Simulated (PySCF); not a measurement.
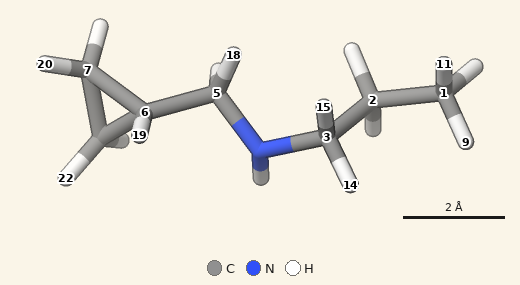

*The input geometry (stick view, seen on its broad side; atoms are numbered from 1 in the order of the input).*

Geometry relaxation, with input and output: C7H15N (part 1 of 2)

The run: geometry relaxation of C7H15N. Method and program: PBE0-D3(BJ)/def2-SVP geometry optimisation from a GFN2-xTB Hessian, gas phase (PySCF 2.14.0).

## Output
```
step      E/eV     max force
  0     -8976.18369   0.9155
  1     -8976.26944   0.2615
  2     -8976.28106   0.4084
  3     -8976.28746   0.2382
  4     -8976.29311   0.1950
  5     -8976.29893   0.1791
  6     -8976.30192   0.1298
  7     -8976.30376   0.1210
  8     -8976.30498   0.1100
  9     -8976.30543   0.1325
 10     -8976.30680   0.0723
 11     -8976.30701   0.0505
 12     -8976.30713   0.0274
 13     -8976.30733   0.0291
 14     -8976.30730   0.0136
```

## Trajectory as extended XYZ (Å, eV, eV/Å), 15 frames, from step=0 to step=14
```
23
Properties=species:S:1:pos:R:3:forces:R:3 step=0 energy=-8976.18369
C    -3.6004   -0.0087    0.7601    0.6570  -0.1040   0.1680
C    -2.0920   -0.2155    0.7647   -0.4320   0.1740  -0.7420
C    -1.5162   -0.1794   -0.6592    0.4690  -0.4210   0.6640
N    -0.1019   -0.4663   -0.7750   -0.1480   0.2240   0.2100
C     0.7892    0.5423   -0.2292    0.1460  -0.4720  -0.5950
C     2.0698    0.5662   -1.0287    0.0600   0.1000   0.6680
C     3.3097    1.1663   -0.4408   -0.2030  -0.3240  -0.1700
C     3.2118   -0.3177   -0.6261   -0.1590   0.3880  -0.1020
H    -4.0903   -0.7898    0.1825   -0.2880  -0.2980  -0.2400
H    -3.9943   -0.0320    1.7737   -0.2730   0.0130   0.3640
H    -3.8504    0.9522    0.3156   -0.1980   0.4030  -0.1800
H    -1.6228    0.5628    1.3704    0.2530   0.1840   0.2510
H    -1.8561   -1.1824    1.2186    0.1600  -0.2750   0.1810
H    -2.0438   -0.9173   -1.2723   -0.2920  -0.0950  -0.2110
H    -1.6897    0.8077   -1.0980   -0.1630   0.2400  -0.2050
H     0.1062   -1.3661   -0.3514    0.0190  -0.1140  -0.1440
H     1.0329    0.3823    0.8352   -0.0020   0.1340   0.2310
H     0.2785    1.5082   -0.3156   -0.0110   0.2800   0.0550
H     1.9006    0.7030   -2.0891   -0.0290   0.0250  -0.4310
H     3.9690    1.7250   -1.0871    0.3110   0.2410  -0.3350
H     3.2558    1.5572    0.5643   -0.0510   0.1650   0.5090
H     3.8069   -0.7821   -1.3974    0.2720  -0.1900  -0.3930
H     3.0956   -0.9289    0.2569   -0.1000  -0.2800   0.4470
23
Properties=species:S:1:pos:R:3:forces:R:3 step=1 energy=-8976.26944
C    -3.5839   -0.0062    0.8036    0.1070  -0.0290   0.0040
C    -2.0807   -0.2266    0.7692   -0.0160   0.0270  -0.1100
C    -1.5318   -0.2171   -0.6592    0.1120   0.0310   0.0230
N    -0.1139   -0.4344   -0.8333   -0.0170  -0.1980   0.1700
C     0.7691    0.5803   -0.3038    0.0340  -0.0530   0.0390
C     2.0907    0.5847   -1.0311   -0.0500   0.0280   0.0480
C     3.3216    1.1479   -0.3880   -0.0480  -0.0240  -0.0290
C     3.1999   -0.3313   -0.6043   -0.0280   0.0320   0.0070
H    -4.1099   -0.7877    0.2357   -0.0580  -0.0460  -0.0310
H    -3.9753   -0.0169    1.8288   -0.0470   0.0000   0.0860
H    -3.8500    0.9611    0.3541   -0.0430   0.0780  -0.0300
H    -1.5774    0.5530    1.3643    0.0480   0.0080   0.0340
H    -1.8322   -1.1918    1.2429    0.0410  -0.0300   0.0320
H    -2.0686   -0.9810   -1.2482   -0.0280   0.0030  -0.0310
H    -1.7749    0.7560   -1.1283   -0.0460  -0.0660   0.0050
H     0.1615   -1.3572   -0.4905   -0.0610   0.1790  -0.1630
H     0.9618    0.4857    0.7919   -0.0290   0.0790  -0.1030
H     0.2700    1.5557   -0.4462    0.0640   0.0180   0.0190
H     1.9788    0.7384   -2.1093    0.0270  -0.0140  -0.0100
H     4.0199    1.7112   -1.0086    0.0460   0.0260  -0.0520
H     3.2403    1.5226    0.6342   -0.0280   0.0210   0.0920
H     3.8152   -0.7969   -1.3746    0.0510  -0.0400  -0.0750
H     3.0380   -0.9624    0.2728   -0.0310  -0.0300   0.0730
23
Properties=species:S:1:pos:R:3:forces:R:3 step=2 energy=-8976.28106
C    -3.5448    0.0059    0.8588    0.0440  -0.0720  -0.0350
C    -2.0457   -0.2464    0.7553   -0.0310   0.0840  -0.0160
C    -1.5524   -0.2259   -0.6942    0.0860   0.0470  -0.0250
N    -0.1354   -0.4139   -0.9211   -0.0150  -0.3600   0.1620
C     0.7425    0.5902   -0.3684    0.0910   0.0350   0.0340
C     2.0966    0.5726   -1.0401   -0.0520   0.0150   0.0060
C     3.2970    1.1510   -0.3496   -0.0340   0.0290  -0.0030
C     3.1892   -0.3330   -0.5422   -0.0380  -0.0410  -0.0030
H    -4.1181   -0.7559    0.3006    0.0410   0.0470   0.0540
H    -3.8957   -0.0096    1.9022    0.0160  -0.0140  -0.0220
H    -3.8125    0.9871    0.4339    0.0090   0.0010   0.0070
H    -1.4993    0.5146    1.3430   -0.0410  -0.0510  -0.0430
H    -1.7932   -1.2217    1.2090    0.0080  -0.0030  -0.0010
H    -2.1005   -0.9962   -1.2671    0.0350   0.0180   0.0070
H    -1.8369    0.7427   -1.1539    0.0070  -0.0850   0.0550
H     0.1689   -1.3531   -0.6402   -0.1310   0.3610  -0.1390
H     0.8910    0.5136    0.7377   -0.0170   0.0440  -0.1530
H     0.2635    1.5731   -0.5421    0.0780  -0.0390   0.0210
H     2.0366    0.7030   -2.1295    0.0200  -0.0180   0.1320
H     4.0264    1.7047   -0.9496   -0.0450  -0.0280   0.0390
H     3.1623    1.5433    0.6652    0.0050  -0.0160  -0.0700
H     3.8428   -0.8115   -1.2787   -0.0400   0.0120   0.0470
H     2.9860   -0.9474    0.3432    0.0030   0.0350  -0.0530
23
Properties=species:S:1:pos:R:3:forces:R:3 step=3 energy=-8976.28746
C    -3.5371   -0.0538    0.8834   -0.0570   0.1300   0.0130
C    -2.0326   -0.2392    0.7512    0.0200  -0.1000   0.0790
C    -1.5572   -0.1851   -0.7019   -0.0400   0.0220  -0.0450
N    -0.1447   -0.3608   -0.9430   -0.0880   0.1430  -0.0190
C     0.7386    0.6502   -0.4136    0.0550   0.1490   0.0910
C     2.1072    0.5710   -1.0507    0.0130  -0.0650  -0.0120
C     3.3110    1.1211   -0.3458    0.0330   0.0410   0.0040
C     3.1557   -0.3656   -0.5015   -0.0870  -0.0180   0.0010
H    -4.0885   -0.8236    0.3183    0.0200  -0.0090   0.0120
H    -3.8731   -0.1089    1.9334    0.0580   0.0060  -0.1070
H    -3.8567    0.9285    0.4842    0.0630  -0.1390   0.0700
H    -1.5079    0.5327    1.3402   -0.0150   0.0170  -0.0060
H    -1.7288   -1.2096    1.1943   -0.0450   0.0930  -0.0730
H    -2.1041   -0.9493   -1.2848    0.0300   0.0040   0.0290
H    -1.8632    0.7856   -1.1407    0.0460  -0.0470   0.0370
H     0.1632   -1.2877   -0.6678    0.0540  -0.0880   0.0030
H     0.8592    0.6234    0.7009   -0.0020   0.0050  -0.2160
H     0.2885    1.6418   -0.6381    0.1010  -0.1930   0.0240
H     2.0821    0.6774   -2.1459    0.0020  -0.0380   0.1910
H     4.0753    1.6353   -0.9443   -0.1270  -0.0860   0.1240
H     3.1637    1.5418    0.6576    0.0330  -0.0200  -0.1230
H     3.8112   -0.8872   -1.2112   -0.1130   0.0640   0.1150
H     2.9066   -0.9510    0.3979    0.0470   0.1300  -0.1940
23
Properties=species:S:1:pos:R:3:forces:R:3 step=4 energy=-8976.29311
C    -3.5282   -0.0644    0.8886   -0.0960   0.1010   0.0060
C    -2.0237   -0.2240    0.7444    0.0470  -0.1600   0.1010
C    -1.5616   -0.1638   -0.7116   -0.1270  -0.0430  -0.0290
N    -0.1575   -0.3448   -0.9680    0.1100   0.0130  -0.0240
C     0.7413    0.6346   -0.4063   -0.0520   0.0190  -0.1040
C     2.1024    0.5550   -1.0384    0.0240  -0.0860  -0.0740
C     3.2993    1.1256   -0.3480    0.0460  -0.0040   0.0560
C     3.1537   -0.3644   -0.4815    0.0290  -0.0110  -0.0070
H    -4.0741   -0.8594    0.3528    0.0430   0.0110   0.0020
H    -3.8525   -0.0976    1.9423    0.0530   0.0120  -0.0760
H    -3.8670    0.9004    0.4666    0.0330  -0.1010   0.0630
H    -1.5068    0.5575    1.3269   -0.0140   0.0250   0.0030
H    -1.6988   -1.1882    1.1865   -0.0480   0.0950  -0.0730
H    -2.1176   -0.9198   -1.2965    0.0200  -0.0020   0.0370
H    -1.8665    0.8092   -1.1389    0.0090   0.0440   0.0010
H     0.1472   -1.2894   -0.7449    0.0050   0.0330   0.0090
H     0.8614    0.5747    0.6942    0.0050  -0.0300   0.1710
H     0.3147    1.6347   -0.5981   -0.0450   0.0230  -0.0470
H     2.0737    0.6405   -2.1302    0.0030   0.0070   0.0110
H     4.0518    1.6347   -0.9568   -0.0030  -0.0120   0.0340
H     3.1552    1.5632    0.6467    0.0150  -0.0220  -0.0640
H     3.8064   -0.8950   -1.1839   -0.0500   0.0500   0.0730
H     2.9157   -0.9323    0.4264   -0.0050   0.0380  -0.0690
23
Properties=species:S:1:pos:R:3:forces:R:3 step=5 energy=-8976.29893
C    -3.5020   -0.0640    0.9068    0.0110  -0.1100   0.0120
C    -2.0032   -0.2533    0.7489    0.0210   0.0780  -0.0520
C    -1.5642   -0.1824   -0.7153    0.0750   0.0710  -0.0330
N    -0.1536   -0.3180   -0.9966   -0.0490  -0.1680   0.0380
C     0.7220    0.6868   -0.4472    0.0230  -0.0160   0.0370
C     2.0999    0.5738   -1.0434    0.0220   0.0020   0.0380
C     3.3001    1.1075   -0.3236   -0.0090  -0.0480  -0.0590
C     3.1108   -0.3770   -0.4612   -0.0340   0.0930  -0.0080
H    -4.0618   -0.8467    0.3686   -0.0050   0.0150   0.0050
H    -3.8143   -0.0979    1.9604   -0.0010  -0.0100   0.0320
H    -3.8207    0.9053    0.4980   -0.0420   0.0840  -0.0300
H    -1.4703    0.5171    1.3328    0.0020  -0.0110  -0.0080
H    -1.6942   -1.2247    1.1700    0.0220  -0.0570   0.0310
H    -2.1052   -0.9579   -1.2865    0.0140   0.0060  -0.0060
H    -1.9007    0.7854   -1.1392    0.0150  -0.0620   0.0370
H     0.1901   -1.2540   -0.7789   -0.0740   0.1510  -0.0060
H     0.8134    0.6677    0.6647   -0.0060  -0.0060  -0.0440
H     0.2928    1.6753   -0.6946    0.0290   0.0020   0.0010
H     2.1002    0.6631   -2.1342    0.0180  -0.0140  -0.0240
H     4.0814    1.5955   -0.9136   -0.0100  -0.0320   0.0250
H     3.1493    1.5480    0.6652   -0.0160   0.0210   0.0410
H     3.7621   -0.9238   -1.1470    0.0110  -0.0130  -0.0070
H     2.8362   -0.9389    0.4382   -0.0180   0.0250  -0.0190
23
Properties=species:S:1:pos:R:3:forces:R:3 step=6 energy=-8976.30192
C    -3.4936   -0.0759    0.9261    0.0570  -0.0420   0.0080
C    -1.9933   -0.2535    0.7407   -0.0470   0.0870  -0.0380
C    -1.5700   -0.1645   -0.7283    0.0480   0.0010   0.0480
N    -0.1638   -0.3114   -1.0193   -0.0620   0.1100  -0.0300
C     0.7194    0.6901   -0.4750    0.0480   0.0110   0.0180
C     2.1052    0.5604   -1.0543    0.0100  -0.0020   0.0100
C     3.2911    1.1065   -0.3183   -0.0030   0.0290  -0.0090
C     3.1068   -0.3785   -0.4356   -0.0420   0.0000  -0.0100
H    -4.0556   -0.8468    0.3737   -0.0140   0.0030   0.0150
H    -3.7872   -0.1418    1.9854    0.0060  -0.0090  -0.0300
H    -3.8292    0.9042    0.5498    0.0110   0.0020   0.0010
H    -1.4571    0.5128    1.3280   -0.0030  -0.0280  -0.0180
H    -1.6727   -1.2295    1.1455    0.0050  -0.0250   0.0180
H    -2.1196   -0.9290   -1.3049   -0.0170  -0.0050  -0.0060
H    -1.9006    0.8093   -1.1356   -0.0070   0.0050   0.0030
H     0.1703   -1.2410   -0.7893    0.0270  -0.1200   0.0350
H     0.7997    0.6783    0.6386    0.0030   0.0160  -0.0710
H     0.3037    1.6821   -0.7367    0.0370  -0.0380   0.0190
H     2.1247    0.6297   -2.1494    0.0050  -0.0060   0.0820
H     4.0869    1.5823   -0.8999   -0.0330  -0.0220   0.0420
H     3.1165    1.5654    0.6620    0.0130  -0.0240  -0.0700
H     3.7748   -0.9371   -1.0993   -0.0430   0.0280   0.0450
H     2.8120   -0.9252    0.4683    0.0010   0.0300  -0.0590
23
Properties=species:S:1:pos:R:3:forces:R:3 step=7 energy=-8976.30376
C    -3.4919   -0.0984    0.9268    0.0250   0.0620  -0.0080
C    -1.9887   -0.2389    0.7408   -0.0310  -0.0380   0.0100
C    -1.5674   -0.1521   -0.7270   -0.0260  -0.0160   0.0110
N    -0.1635   -0.2980   -1.0185   -0.0020   0.1070  -0.0560
C     0.7219    0.7054   -0.4814    0.0060   0.0220   0.0120
C     2.1056    0.5655   -1.0574    0.0540  -0.0090   0.0230
C     3.2960    1.0947   -0.3167    0.0090   0.0080  -0.0290
C     3.0890   -0.3874   -0.4341   -0.0320  -0.0060   0.0200
H    -4.0390   -0.8844    0.3821   -0.0030  -0.0160  -0.0130
H    -3.7826   -0.1663    1.9859    0.0050   0.0040   0.0000
H    -3.8511    0.8732    0.5453    0.0160  -0.0490   0.0230
H    -1.4685    0.5427    1.3199   -0.0010   0.0000   0.0170
H    -1.6457   -1.2057    1.1550   -0.0040   0.0300  -0.0160
H    -2.1181   -0.9188   -1.3010    0.0000   0.0070  -0.0010
H    -1.9008    0.8199   -1.1356   -0.0100   0.0130  -0.0050
H     0.1711   -1.2271   -0.7864    0.0340  -0.1110   0.0340
H     0.8019    0.7020    0.6310    0.0010   0.0080  -0.0270
H     0.3123    1.6975   -0.7496    0.0090  -0.0270   0.0080
H     2.1305    0.6359   -2.1502    0.0010  -0.0080   0.0110
H     4.1037    1.5583   -0.8925   -0.0530  -0.0350   0.0370
H     3.1235    1.5554    0.6609    0.0030   0.0060  -0.0090
H     3.7533   -0.9558   -1.0912   -0.0200   0.0040   0.0130
H     2.7766   -0.9304    0.4663    0.0190   0.0410  -0.0580
23
Properties=species:S:1:pos:R:3:forces:R:3 step=8 energy=-8976.30498
C    -3.4808   -0.1193    0.9397   -0.0290   0.0650   0.0050
C    -1.9804   -0.2494    0.7387    0.0350  -0.0750   0.0110
C    -1.5716   -0.1290   -0.7307   -0.0390  -0.0050  -0.0100
N    -0.1715   -0.2717   -1.0424    0.0420  -0.0300   0.0000
C     0.7211    0.7249   -0.5050    0.0130   0.0370  -0.0330
C     2.1099    0.5554   -1.0620   -0.0100  -0.0560  -0.0260
C     3.2936    1.0916   -0.3223    0.0330  -0.0090   0.0550
C     3.0729   -0.3928   -0.3988    0.0050  -0.0090  -0.0120
H    -4.0286   -0.8969    0.3838   -0.0100  -0.0130  -0.0140
H    -3.7626   -0.2096    1.9999    0.0080   0.0020  -0.0110
H    -3.8483    0.8586    0.5816    0.0240  -0.0620   0.0220
H    -1.4606    0.5209    1.3321    0.0210   0.0150   0.0180
H    -1.6278   -1.2239    1.1288   -0.0250   0.0550  -0.0250
H    -2.1281   -0.8813   -1.3173   -0.0200  -0.0040   0.0020
H    -1.9112    0.8525   -1.1127    0.0220  -0.0080  -0.0050
H     0.1678   -1.2067   -0.8234   -0.0330   0.0500   0.0060
H     0.7878    0.7334    0.6078    0.0070   0.0040  -0.0130
H     0.3298    1.7205   -0.7895    0.0140  -0.0410   0.0100
H     2.1505    0.5938   -2.1571   -0.0190  -0.0010   0.0500
H     4.1126    1.5268   -0.9019   -0.0140  -0.0050   0.0240
H     3.1126    1.5847    0.6393    0.0230  -0.0210  -0.0480
H     3.7403   -0.9912   -1.0297   -0.0670   0.0660   0.0570
H     2.7409   -0.9046    0.5131    0.0180   0.0430  -0.0650
```

Cost: the PySCF run behind this (23 atoms in its input) took 5.2 min of wall time on one thread of Intel Xeon at 2.7 GHz, with a peak memory of 0.8 GiB. The host was shared, so the time is rough.
